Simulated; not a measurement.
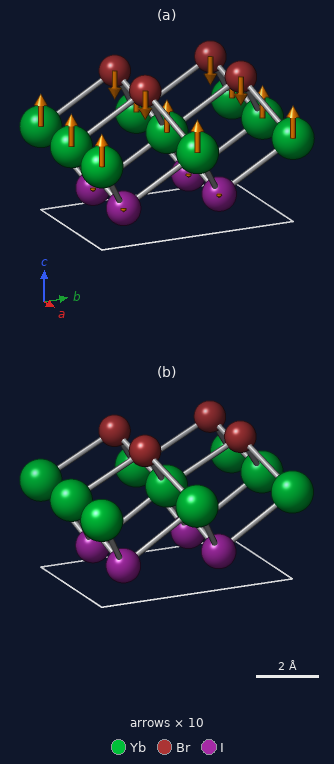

The structure of a slab of composition YbIBr (coarse preliminary run) before (top) and after (bottom) a relaxation, at one scale. The orange arrows give the displacements (the part carried along by the change of the cell is left out), 10 times their true length.

A ball-and-stick model of the 2 × 2 repeat of the cell, outlined in the plane, without the vacuum, seen slightly off an axis.

These are results of an electronic-structure code, DFT PBE+D3(BJ), scalar-relativistic, plane waves, PAW, not measurements.

Input
```yaml
crystal:
  lattice:
    - [4.30062464, 0.0, 0.0]
    - [-2.15031232, 3.7244501904, 0.0]
    - [0.0, 0.0, 32.0]
  atoms:
    - { symbol: Yb, position: [0.0, 0.0, 0.5] }
    - { symbol: Br, position: [0.3333333333, 0.6666666667, 0.5547212577] }
    - { symbol: I, position: [0.6666666667, 0.3333333333, 0.4452787423] }
  periodic: [true, true, false]
basis:
  ecutwfc: 420
kpoints:
  mp_grid: { grid: [6, 6, 1] }
hamiltonian:
  xc: pbe
  dispersion: d3bj
scf:
  occupations: { method: gaussian, width: 0.1 }
output:
  forces: true
  stress: true
  eigenvalues: true
relax:
  adjacent_minimum: "off"
  f_tol: 0.05
  max_steps: 80
  cell: { stress_2d_tol: 0.02 }
```

Command:
```bash
dft run input.yaml --threads 2 --pin off --max-ram 5632MiB --backend cpu --events-out ev --progress --plain --runs-dir out
```

### What changed between the two?

The atom that moves furthest relative to the cell and the layer's centre is Yb1 (0.11 Å along the normal (+c)). Largest moves by element: Yb 0.11 Å, Br 0.10 Å, I 0.01 Å. In the plane the drawn cell goes a 8.601 → 8.576 Å (−0.3 %), b 8.601 → 8.576 Å (−0.3 %). Near-neighbour distances that change, for instance: Yb1–Br2 3.038 → 2.918 Å, Yb1–I3 3.038 → 3.106 Å. Bond angles that change, for instance: Br2–Yb1–I3 180.0° → 174.8°, Br2–Yb1–Br2 90.1° → 94.6°, Yb1–Br2–Yb1 90.1° → 94.6°. After 4 accepted moves (5 points after the start) the energy has fallen by 97.2 meV per cell of the calculation. The largest force component goes from 1.1 to 0.00087 eV/Å. At 1 point the geometry stayed and the basis and grid were re-selected for the new cell (energy shift of 0.1 meV per cell of the calculation at most each time). Cost: 42 s on 2 threads of Arm Neoverse V1, on a shared host, peak memory 0.67 GiB.

Limits of the set-up: 4f states are treated without a Hubbard U.
